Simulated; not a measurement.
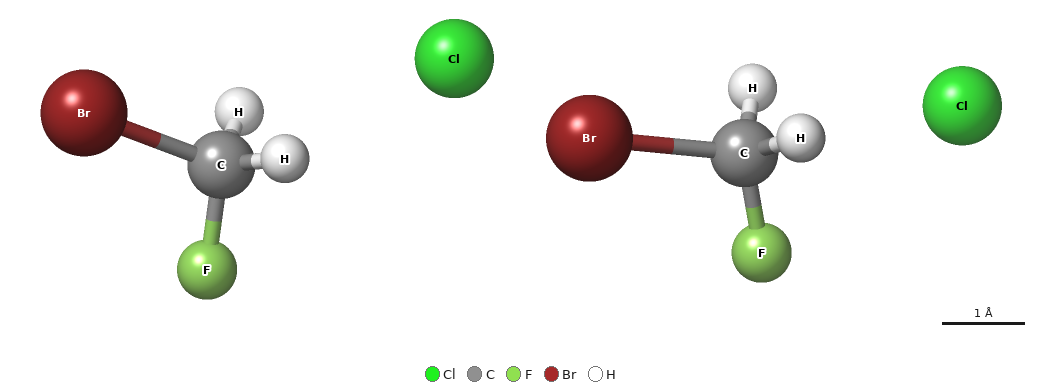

Two geometries of CH2BrClF (charge −1) (started from a transition state, displaced along its imaginary mode), drawn at one scale. One is the start of a relaxation, the other its converged end. The picture is a ball-and-stick view, seen at a tilt.

Theory: RKS PBE0-D4/def2-TZVPD. (force threshold 0.005 eV/Å; at most 200 steps)

**Which geometry has the lower energy?**

The left one is the relaxed one. The atom that moves furthest after the best rigid fit is the Cl atom (0.62 Å). By element the largest moves are Cl 0.62 Å, F 0.48 Å, Br 0.36 Å, H 0.31 Å, C 0.15 Å. Near-neighbour distances that change, for instance: Br–C 2.037 → 1.973 Å, C–H 1.138 → 1.085 Å, C–F 1.339 → 1.356 Å. Among the angles between lasting bonds that change: F–C–Br 111.5° → 108.4°. After 7 geometry steps the energy has fallen by 0.226 eV. Largest force component: 1.4 eV/Å at the start, 0.0037 eV/Å at the end.

Limits of the set-up: the start holds two separate molecules, 2.6 Å apart at their closest, whose relative position is a soft coordinate.

The PBE0-D4/def2-TZVPD run behind this (6 atoms in its input) took 31 s on 4 threads of virtual AMD Turin. The command was `dft run in.yaml --threads 4 --pin off --events-out ev --progress --plain --max-ram 9574MiB`. The host was shared with other jobs. The program was a development build.
